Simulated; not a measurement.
# A wrong correction and its price: Ca_Al in AlN

Ca on an Al site (Ca_Al) in AlN (P6₃mc), in a supercell of 96 atoms. The total energies were computed with PBE. The same total energies are turned into formation energies twice: with the image charges screened by the host's static dielectric constant, and with no image correction.

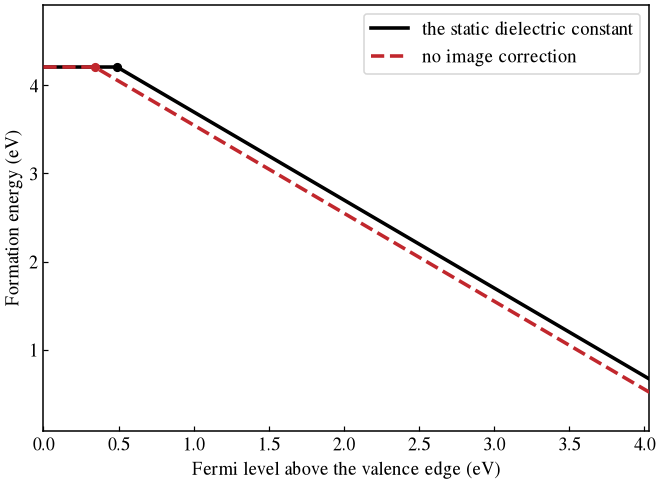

| charge state | static dielectric constant (eV) | no image correction (eV) | difference (eV) |
| --- | --- | --- | --- |
| 0 | 4.21 | 4.21 | 0.00 |
| −1 | 4.70 | 4.55 | −0.15 |

A very large dielectric constant was given, which removes the image correction; the state −1 shifts down by 0.15 eV, while the neutral one stays. ε(0/−1) moves from 0.49 to 0.34 eV above the valence edge. Energies are for the Fermi level at the valence edge, with pure elements as references.

Wall times in the study that this comes from, which may hold more runs than are used here, all on 4 threads of Arm Neoverse V1, shared host:

| run | level | formula | atoms | charge | k-mesh | cutoff | runs | wall time |
| --- | --- | --- | --- | --- | --- | --- | --- | --- |
| relaxation of atoms | PBE, spin-polarised | CaAl47N48 | 96 | 0 | 1×1×1 | 420 eV | 1 | 2.9 min |
| relaxation of atoms | PBE | CaAl47N48 | 96 | -1 | 1×1×1 | 420 eV | 1 | 41 s |
| relaxation of atoms | PBE | AlN | 48 | 0 | 1×1×2 | 420 eV | 1 | 5.3 s |
| SCF and fields at the nuclei, from a saved state | PBE, spin-polarised | CaAl47N48 | 96 | 0 | 1×1×1 | 420 eV | 1 | 23 s |
| SCF, from a saved state | PBE | CaAl47N48 | 96 | -1 | 1×1×1 | 420 eV | 9 | 9.1 to 12 s each |
| SCF, from a saved state | PBE, spin-polarised | CaAl47N48 | 96 | 0 | 1×1×1 | 420 eV | 9 | 11 to 36 s each |
| SCF | PBE | AlN | 48 | 0 | 1×1×2 | 420 eV | 1 | 3.5 s |
| SCF and bands | PBE | AlN | 4 | 0 | 10×10×6 | 420 eV | 2 | 1.6 to 1.7 s each |
| place-levels (post-processing) | PBE | CaAl47N48 | 96 | 0 | – | – | 1 | 0.28 s |
| SCF | PBE, spin-polarised | CaAl47N48 | 96 | 0 | 1×1×1 | 820 eV | 1 | 96 s |
| SCF, from a saved state | PBE, spin-polarised | CaAl47N48 | 96 | 0 | 1×1×1 | 820 eV | 4 | 99 s to 1.7 min each |
| SCF and states at listed k-points, from a saved state | PBE | AlN | 4 | 0 | 10×10×6 | 420 eV | 1 | 0.76 s |
| phonons of some atoms, from a saved state | PBE | CaAl47N48 | 96 | -1 | 1×1×1 | 420 eV | 2 | 76 to 77 s each |
| place-levels (post-processing) (altered settings) | PBE | CaAl47N48 | 96 | 0 | – | – | 1 | 0.27 s |

Each time is that of one step. Some steps read the files of earlier runs, which need not all be listed here.
